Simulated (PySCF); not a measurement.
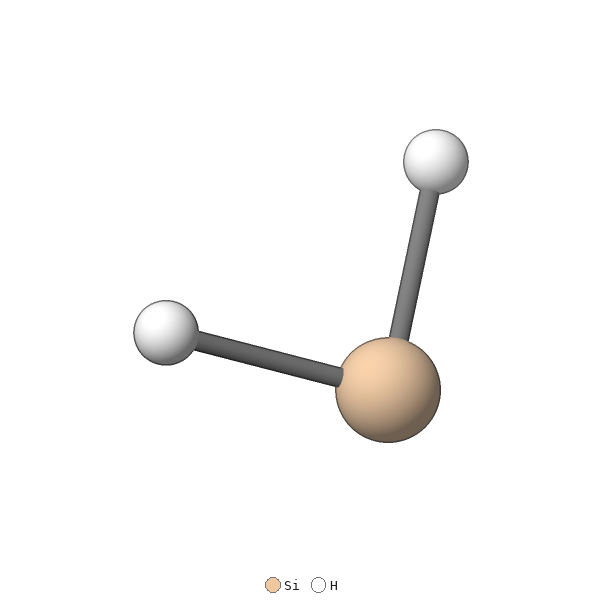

Ball-and-stick drawing of a structure. Every bond is drawn as one stick, whatever its order.

The geometry was computed by an optimisation with PBE0-D4/def2-TZVP. No frequency run is at hand to confirm it as a minimum.

Description:

Formula SiH₂. The point group is C2v. Coordination: 1 Si bent.

Time and hardware: the PBE0-D4/def2-TZVP relaxation behind this (3 atoms in its input) took 2 s of wall time on 4 threads of Arm Neoverse V2. The host was shared, so the time is rough.
